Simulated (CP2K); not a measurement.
# Pyrimidine: bond lengths and angles

Pyrimidine (C₄H₄N₂), its geometry optimised with PBE in CP2K. Hydrogen atoms carry no label.

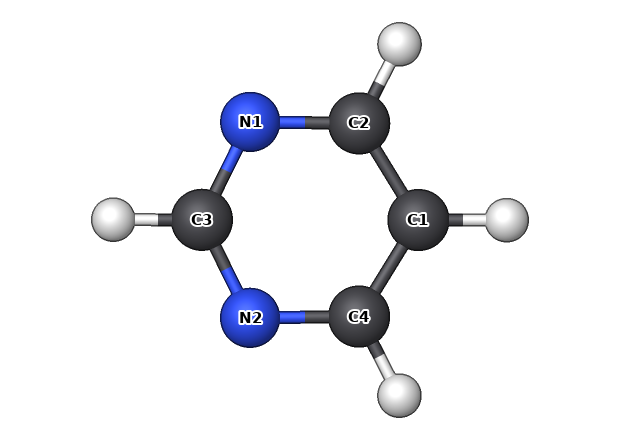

All atoms other than hydrogen lie in one plane, to within 0.01 Å. Among the bonds without hydrogen the shortest is a C–N bond with 1.344 Å, the longest a C–C bond with 1.395 Å.

| bond | length (Å) |
| --- | --- |
| C1–C2 | 1.395 |
| C1–C4 | 1.395 |
| C2–N1 | 1.344 |
| N1–C3 | 1.344 |
| C3–N2 | 1.344 |
| N2–C4 | 1.345 |

| angle | degrees |
| --- | --- |
| C2–C1–C4 | 116.8 |
| C1–C2–N1 | 122.3 |
| C2–N1–C3 | 115.6 |
| N1–C3–N2 | 127.5 |
| C3–N2–C4 | 115.5 |
| C1–C4–N2 | 122.4 |

Run time: 2.6 min on 4 threads of Arm Neoverse V1, shared host (CP2K, relaxation, PBE, C4H4N2, 10 atoms, basis TZV2P-MOLOPT).
